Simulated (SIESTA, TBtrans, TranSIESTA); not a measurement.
# Green-function transport: Pt chain with one Ti atom in line (relaxed at zero bias, lead layers held), part 5 of 5

Aim: the current through Pt chain with one Ti atom in line (relaxed at zero bias, lead layers held) as the bias grows, with the potential solved under bias. The current runs along the third cell vector; the first and last atoms are layers of the leads.

SIESTA 5.4.2, TranSIESTA 5.4.2 and TBtrans 5.4.2; LDA, numerical atomic orbitals (DZP), PseudoDojo norm-conserving files converted to PSML; Green functions with half-infinite leads (the session's first sound run).

So far, transmission at the Fermi level: step 5 (T(E) at 0 V, case first run) 1.34; step 9 (bias 0.5 V) 1.32; step 11 (bias 0.75 V) 1.17; step 12 (bias 1 V) 1.12; step 13 (bias 1.25 V) 1.04.

## Step 15: Transmission and current under bias, bias 1.5 V

This step: LDA, numerical atomic orbitals (DZP), PseudoDojo norm-conserving files converted to PSML; open system by non-equilibrium Green functions (TBtrans 5.4.2).

TBT.fdf reads:

```
TS.Voltage 1.5 eV
%block TBT.k
  1 0 0 0.0
  0 1 0 0.0
  0 0 1 0.0
%endblock TBT.k
%block TBT.Contour.line
  from -2.0125 eV to 2.0125 eV
  delta 0.025 eV
  method mid-rule
%endblock TBT.Contour.line
TBT.T.Bulk true
TBT.DOS.Gf true
TBT.T.Eig 3
TBT.Elecs.Eta 0.0001 eV
TBT.DOS.A true
TBT.Current.Orb true
%include DEV.fdf
```

Command:

```sh
OMP_NUM_THREADS=1 mpirun -n 4 tbtrans TBT.fdf > main.tbt1.5.out
```

The log of the run:

```text
[set-up: chosen lines alone; mixer, timer, moment and ruler lines and repeats of a warning are left out throughout]
                           *  WELCOME TO TBtrans  *
reinit: Reading from file TBT.fdf
reinit: System Label: DEV
tbt: Number of transport k-points = 1
tbt: Electronic temperature (reference)             =  300.0000 K
tbt: Voltage                                        =    1.5000 Volts
tbt:           >> Electrodes <<
tbt: >> Left
tbt:   Chemical shift                               =    0.750000 eV
tbt:   Electronic temperature                       =  300.000000 K
[...]
tbt:   Chemical shift                               =   -0.750000 eV
tbt:   Electronic temperature                       =  300.000000 K
tbt:   Electrode self-energy imaginary Eta          =  0.1000E-03 eV
ts:              >> TBtrans contour <<
 Left principal cell is perfect!
 Right principal cell is perfect!
Region (5): [A]-device
  [ 5 -- 9 ]
  [ 1 -- 4 ]
  [ 5 -- 7 ]
  [ 10 -- 13 ]
  [ 7 -- 9 ]
Region (3): [TRI] device region
tbt: [memory] sum of electrode and sparse: 1.105 MB
tbt: Estimated file size of DEV.TBT.nc: 4.598 MB
[...]
Currents (ensure entire Fermi function window):
Left -> Right, V [V] / I [A]:  1.50000     V / 0.550409E-04 A
Left -> Right, V [V] / P [W]:  1.50000     V / -.444551E-04 W
```

Wall time 2.4 s (4 MPI ranks of Arm Neoverse V2, shared host); peak memory 0.21 GiB.

One spin; bias 1.5 V. The transmission by energy, zero at the mean Fermi level:

| energy (eV) | transmission |
| --- | --- |
| -2.000 | 1.24 |
| -1.800 | 0.974 |
| -1.600 | 0.882 |
| -1.400 | 0.906 |
| -1.225 | 1.22 |
| -1.200 | 1.21 |
| -1.000 | 1.10 |
| -0.800 | 1.12 |
| -0.600 | 1.17 |
| -0.525 | 1.17 |
| -0.400 | 1.03 |
| -0.200 | 1.03 |
| 0.000 | 0.797 |
| 0.200 | 0.811 |
| 0.400 | 0.823 |
| 0.600 | 0.833 |
| 0.800 | 0.844 |
| 1.000 | 0.854 |
| 1.200 | 0.854 |
| 1.400 | 0.872 |
| 1.600 | 0.961 |
| 1.800 | 0.874 |
| 2.000 | 0.894 |

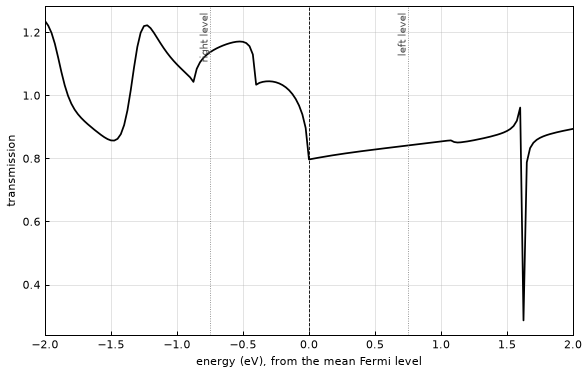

Transmission, plotted against energy.

The current is 110 μA for both spins, so I/V is 0.947 G0. TBtrans prints one spin, half of that.

## Step 16: The series together

The runs compared:

| bias (V) | current (A, both spins) |
| --- | --- |
| 0.25 | 2.58e-5 |
| 0.5 | 4.91e-5 |
| 0.75 | 6.85e-5 |
| 1 | 8.26e-5 |
| 1.25 | 9.64e-5 |
| 1.5 | 1.10e-4 |

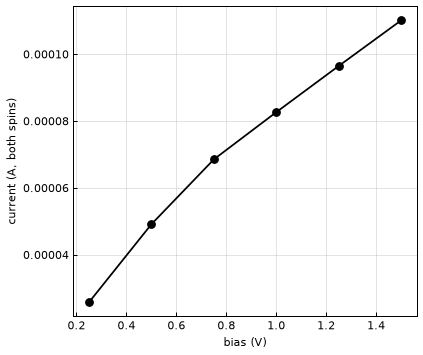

The series as plots.

The runs together. Table of transmission by energy, zero at the mean Fermi level:

| energy (eV) | 0.25 | 0.5 | 0.75 | 1 | 1.25 | 1.5 |
| --- | --- | --- | --- | --- | --- | --- |
| -2.0000 | 1.11 | 1.11 | 1.03 | 1.24 | 1.23 | 1.24 |
| -1.7500 | 0.674 | 0.729 | 0.772 | 0.826 | 0.883 | 0.940 |
| -1.5000 | 1.12 | 1.10 | 0.973 | 0.847 | 0.828 | 0.857 |
| -1.4500 | 1.25 | 1.14 | 1.12 | 0.989 | 0.877 | 0.862 |
| -1.4000 | 1.23 | 1.10 | 1.16 | 1.13 | 0.999 | 0.906 |
| -1.3500 | 1.20 | 1.13 | 1.13 | 1.18 | 1.14 | 1.02 |
| -1.2500 | 1.16 | 1.15 | 1.05 | 1.13 | 1.19 | 1.22 |
| -1.0000 | 1.14 | 1.14 | 1.14 | 1.13 | 1.05 | 1.10 |
| -0.7500 | 1.17 | 1.17 | 1.17 | 1.17 | 1.16 | 1.14 |
| -0.5000 | 1.22 | 1.22 | 1.22 | 1.21 | 1.20 | 1.17 |
| -0.2500 | 1.29 | 1.28 | 1.27 | 1.24 | 1.08 | 1.04 |
| -0.1250 | 1.31 | 1.31 | 1.28 | 1.13 | 1.08 | 1.00 |
| 0.0000 | 1.33 | 1.32 | 1.17 | 1.12 | 1.04 | 0.797 |
| 0.0750 | 1.34 | 1.28 | 1.17 | 1.10 | 0.966 | 0.802 |
| 0.2500 | 1.22 | 1.18 | 1.10 | 0.821 | 0.818 | 0.814 |
| 0.5000 | 1.08 | 0.842 | 0.842 | 0.839 | 0.834 | 0.828 |
| 0.7500 | 0.846 | 0.843 | 0.841 | 0.852 | 0.848 | 0.841 |
| 1.0000 | 0.864 | 0.862 | 0.858 | 0.852 | 0.848 | 0.854 |
| 1.2500 | 0.882 | 0.880 | 0.876 | 0.871 | 0.864 | 0.858 |
| 1.3750 | 0.966 | 0.923 | 0.895 | 0.884 | 0.876 | 0.869 |
| 1.5000 | 0.881 | 0.879 | 0.871 | 0.772 | 0.904 | 0.887 |
| 1.7500 | 0.897 | 0.897 | 0.894 | 0.889 | 0.881 | 0.865 |
| 2.0000 | 0.910 | 0.910 | 0.908 | 0.905 | 0.900 | 0.894 |

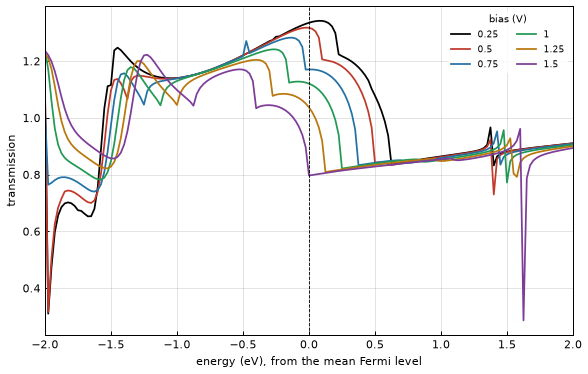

Transmission against energy.

## Step 17: The I-V curve, case first run

This step: LDA, numerical atomic orbitals (DZP), PseudoDojo norm-conserving files converted to PSML; open system by non-equilibrium Green functions (SIESTA post-processed).

The currents of all voltages are gathered, beside the estimate that a fixed zero-bias T(E) would give.

Table of current through one cell, both spins by bias:

| bias (V) | self-consistent (μA) | from the zero-bias transmission (μA) |
| --- | --- | --- |
| 0.000 | 0 | 0 |
| 0.250 | 25.8 | 25.8 |
| 0.500 | 49.1 | 51.4 |
| 0.750 | 68.5 | 75.9 |
| 1.000 | 82.6 | 98.9 |
| 1.250 | 96.4 | 121 |
| 1.500 | 110 | 141 |

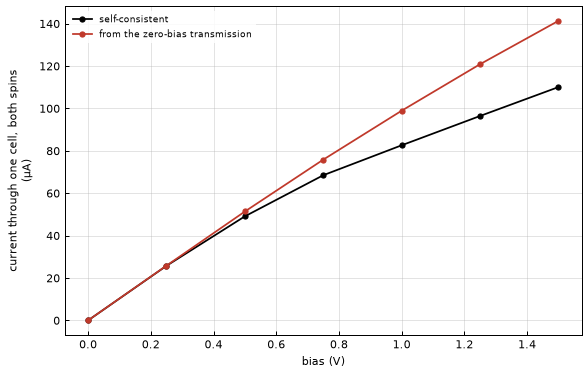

Current through one cell, both spins, plotted against bias.

## Step 18: Self-consistent junction, 0 V: pseudo = "dojo-sr-pbe-0.5-standard"

This step: LDA, numerical atomic orbitals (DZP), PseudoDojo norm-conserving files converted to PSML; open system by non-equilibrium Green functions (TranSIESTA 5.4.2).

Changed here: files dojo-sr-pbe-0.5-standard. Other pseudopotential files are used; where the basis changes too, the two effects can't be told apart. The electrode was run again at this level first.

DEV.fdf reads:

```
SystemLabel DEV
NumberOfAtoms 13
NumberOfSpecies 2
%block ChemicalSpeciesLabel
  1 78 Pt
  2 22 Ti
%endblock ChemicalSpeciesLabel
LatticeConstant 1.0 Ang
%block LatticeVectors
  9.000000 0.000000 0.000000
  0.000000 9.000000 0.000000
  0.000000 0.000000 30.966800
%endblock LatticeVectors
AtomicCoordinatesFormat Ang
%block AtomicCoordinatesAndAtomicSpecies
  4.500000 4.500000 1.200000 1
  4.500000 4.500000 3.600000 1
  4.500000 4.500000 6.000000 1
  4.500000 4.500000 8.400000 1
  4.500000 4.500000 10.782369 1
  4.500000 4.500000 13.320309 1
  4.500000 4.500000 15.483402 2
  4.500000 4.500000 17.646492 1
  4.500000 4.500000 20.184428 1
  4.500000 4.500000 22.566800 1
  4.500000 4.500000 24.966800 1
  4.500000 4.500000 27.366800 1
  4.500000 4.500000 29.766800 1
%endblock AtomicCoordinatesAndAtomicSpecies
XC.Functional LDA
XC.Authors PW92
PAO.BasisSize DZP
PAO.EnergyShift 0.01 Ry
PAO.SplitNorm 0.15
Mesh.Cutoff 300 Ry
ElectronicTemperature 300 K
Spin non-polarized
MaxSCFIterations 200
SCF.MustConverge true
SCF.DM.Tolerance 0.002
SCF.H.Tolerance 0.03 eV
TS.SCF.DM.Tolerance 0.0001
TS.SCF.H.Tolerance 2.205e-04 Ry
SCF.Mixer.Method Pulay
SCF.Mixer.Weight 0.1
SCF.Mixer.History 10
WriteMullikenPop 1
%block kgrid.MonkhorstPack
  1 0 0 0.0
  0 1 0 0.0
  0 0 5 0.0
%endblock kgrid.MonkhorstPack
%block TS.Elecs
  Left
  Right
%endblock TS.Elecs
%block TS.Elec.Left
  HS ELEC.TSHS
  DM-init bulk
  chemical-potential Left
  semi-inf-direction -A3
  electrode-position 1
  bulk true
  Eta 0.0001 eV
  Out-of-core true
  tbt.Out-of-core false
%endblock TS.Elec.Left
%block TS.Elec.Right
  HS ELEC.TSHS
  DM-init bulk
  chemical-potential Right
  semi-inf-direction +A3
  electrode-position end -1
  bulk true
  Eta 0.0001 eV
  Out-of-core true
  tbt.Out-of-core false
%endblock TS.Elec.Right
%block TS.ChemPots
  Left
  Right
%endblock TS.ChemPots
%block TS.ChemPot.Left
  mu V/2
  contour.eq
    begin
      C-Left
      T-Left
    end
%endblock TS.ChemPot.Left
%block TS.Contour.C-Left
  part circle
  from -120.0 eV + V/2 to -10 kT + V/2
  points 40
  method g-legendre
%endblock TS.Contour.C-Left
%block TS.Contour.T-Left
  part tail
  from prev to inf
  points 10
  method g-fermi
%endblock TS.Contour.T-Left
%block TS.ChemPot.Right
  mu -V/2
  contour.eq
    begin
      C-Right
      T-Right
    end
%endblock TS.ChemPot.Right
%block TS.Contour.C-Right
  part circle
  from -120.0 eV - V/2 to -10 kT - V/2
  points 40
  method g-legendre
%endblock TS.Contour.C-Right
%block TS.Contour.T-Right
  part tail
  from prev to inf
  points 10
  method g-fermi
%endblock TS.Contour.T-Right
TS.Elecs.Neglect.Principal true
TS.Contours.Eq.Pole 2.5 eV
%block TS.Contours.nEq
  neq
%endblock TS.Contours.nEq
%block TS.Contour.nEq.neq
  part line
  from -|V|/2 - 5 kT to |V|/2 + 5 kT
  delta 0.02 eV
  method mid-rule
%endblock TS.Contour.nEq.neq
SaveElectrostaticPotential true
DM.UseSaveDM true
SolutionMethod transiesta
TS.Voltage 0 eV
TS.SCF.dQ.Converge false
TS.Contours.nEq.Eta 0.005 eV
```

Command:

```sh
OMP_NUM_THREADS=1 mpirun -n 4 siesta DEV.fdf > main.v0.scf0.out
```

The log of the run:

```text
[...]
initatomlists: Number of atoms, orbitals, and projectors:     13   247   402
siesta: k-grid: Number of k-points = 3
ts: Voltage                                         =    0.0000 Volts
Attempting to read DM, EDM from TSDE file... Failed...
Attempting to read DM from file... Failed...
InitMesh: MESH = 96 x 96 x 324 = 2985984
[...]
iscf     Eharris(eV)        E_KS(eV)     FreeEng(eV)     dDmax    Ef(eV) dHmax(eV)
[...]
ts-scf:   12   -53938.742925   -53938.581197   -53938.581197  0.002822 -5.526405  0.005723
[...]
ts-q:    83.176    71.235     0.779    71.235     0.779 -0.321E-01
ts-scf:   15   -53938.599701   -53938.599394   -53938.599394  0.000017 -5.526405  0.000106
[...]
SCF Convergence by DM+H criterion
max |DM_out - DM_in|         :     0.0000168604
max |H_out - H_in|      (eV) :     0.0001064652
     Q(TS) - Q(dev)          :    -0.0321261446
SCF cycle converged after 15 iterations
Total charge                  [Q]  :    227.96787
Excess charge                [dQ]  : -3.21261E-02
siesta:         Total =  -44122.737218
siesta:         Fermi =      -5.526405
dhscf: Vacuum level (max, mean) =    0.146897   -0.088074 eV
Job completed
```

The job ended after 14 s (4 MPI ranks; peak memory 1.1 GiB).

This step gave:

```yaml
excess_charge_of_the_open_region: -0.0321 e
```

The open region is not held to a fixed charge; it ends 0.032 electron under neutrality, which can shift levels.

## Step 19: Transmission at zero bias: pseudo = "dojo-sr-pbe-0.5-standard"

This step: LDA, numerical atomic orbitals (DZP), PseudoDojo norm-conserving files converted to PSML; open system by non-equilibrium Green functions (TBtrans 5.4.2).

TBT.fdf: that of step 15 with these lines changed.

```diff
@@ -1,2 +1,2 @@
-TS.Voltage 1.5 eV
+TS.Voltage 0 eV
 %block TBT.k
```

Command:

```sh
OMP_NUM_THREADS=1 mpirun -n 4 tbtrans TBT.fdf > main.v0.tbt0.out
```

The log of the run:

```text
[set-up: chosen lines alone; mixer, timer, moment and ruler lines and repeats of a warning are left out throughout]
                           *  WELCOME TO TBtrans  *
reinit: Reading from file TBT.fdf
reinit: System Label: DEV
tbt: Number of transport k-points = 1
tbt: Electronic temperature (reference)             =  300.0000 K
tbt: No applied bias
tbt:           >> Electrodes <<
tbt: >> Left
tbt:   Chemical shift                               =    0.000000 eV
tbt:   Electronic temperature                       =  300.000000 K
[...]
tbt:   Chemical shift                               =    0.000000 eV
tbt:   Electronic temperature                       =  300.000000 K
tbt:   Electrode self-energy imaginary Eta          =  0.1000E-03 eV
ts:              >> TBtrans contour <<
 Left principal cell is perfect!
 Right principal cell is perfect!
Region (5): [A]-device
  [ 5 -- 9 ]
  [ 1 -- 4 ]
  [ 5 -- 7 ]
  [ 10 -- 13 ]
  [ 7 -- 9 ]
Region (3): [TRI] device region
tbt: [memory] sum of electrode and sparse: 1.105 MB
tbt: Estimated file size of DEV.TBT.nc: 4.598 MB
[...]
Currents (ensure entire Fermi function window):
Left -> Right, V [V] / I [A]:  0.00000     V /  0.00000     A
Left -> Right, V [V] / P [W]:  0.00000     V /  0.00000     W
```

Run time: 2.4 s. Hardware: 4 MPI ranks; peak memory 0.21 GiB.

This step gave:

```yaml
transmission_at_the_fermi_level: 1.329
conductance: 1.328 G₀
thermopower: -0.9031 μV/K
```

One spin. The transmission by energy, zero at the Fermi level:

| energy (eV) | transmission |
| --- | --- |
| -2.0000 | 0.842 |
| -1.8250 | 0.676 |
| -1.7500 | 0.644 |
| -1.5500 | 1.40 |
| -1.5000 | 1.35 |
| -1.2500 | 1.16 |
| -1.0000 | 1.14 |
| -0.7500 | 1.16 |
| -0.5000 | 1.21 |
| -0.2500 | 1.28 |
| 0.0000 | 1.33 |
| 0.1250 | 1.34 |
| 0.2500 | 1.32 |
| 0.5000 | 1.10 |
| 0.7500 | 0.847 |
| 1.0000 | 0.865 |
| 1.2500 | 0.888 |
| 1.3500 | 0.952 |
| 1.5000 | 0.871 |
| 1.7500 | 0.892 |
| 2.0000 | 0.905 |

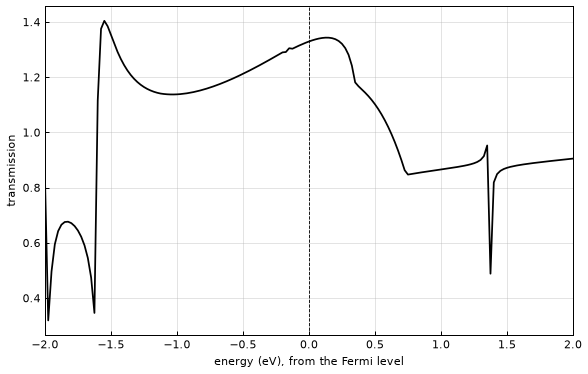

Transmission, plotted against energy.

The conductance is 1.33 G0, 0.58 % under that of the case first run. The largest eigenchannels at the Fermi level pass 0.84, 0.21 and 0.21; of T(E_F) = 1.33, 0.072 runs in channels that were not listed.

## Step 20: The I-V curve, case files dojo-sr-pbe-0.5-standard

This step: LDA, numerical atomic orbitals (DZP), PseudoDojo norm-conserving files converted to PSML; open system by non-equilibrium Green functions (SIESTA post-processed).

Table of current through one cell, both spins by bias:

| bias (V) | self-consistent (μA) | from the zero-bias transmission (μA) |
| --- | --- | --- |
| 0.000 | 0 | 0 |
| 0.250 | 25.6 | 25.7 |
| 0.500 | 48.7 | 51.1 |

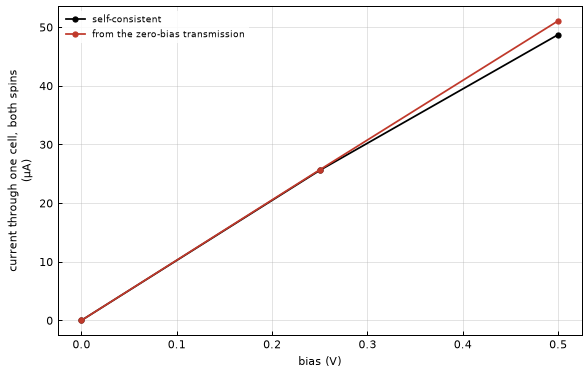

Current through one cell, both spins, plotted against bias.

## Step 21: Outcome

- conductance, first run: 1.34 G₀
- conductance, files dojo-sr-pbe-0.5-standard: 1.33 G₀
- largest force component left on a free atom in the relaxation shown, at its settings: 0.0330 eV/Å
- current at 1.5 V, first run: 110 μA
- current at 0.5 V, files dojo-sr-pbe-0.5-standard: 48.7 μA

**Reading.** The junction conducts 1.34 G0 at zero bias and carries 110 μA at 1.5 V. In the case first run the junction passes 33 % of what the lead's channels allow. At 1.5 V the self-consistent current is 0.78 times what the zero-bias transmission gives. No spin polarisation was allowed, although thin structures of Pt and Ti can carry moments. The leads are evenly spaced chains of single atoms, an idealisation: real ones can dimerise or buckle, and some carry moments. Spin-orbit coupling is left out. Of the session's 25 records, 7 are not shown: repeated electrode runs and relaxations, cycles of the same form as earlier ones, some side tests of settings, or summaries that rest on unsound runs.

[Logs are printed without paths, hosts, clocks, repeated set-up lines and the standing remarks that a program may print on its own settings, such as how far it seeks lower states.]

[Hosts, paths, dates, database ids (printed as entryN), source tags and the programs' standing remarks are cut or masked in the printed files.]

[The hand estimate by Mott's formula is printed only where it lies within 25 % of the full integral.]
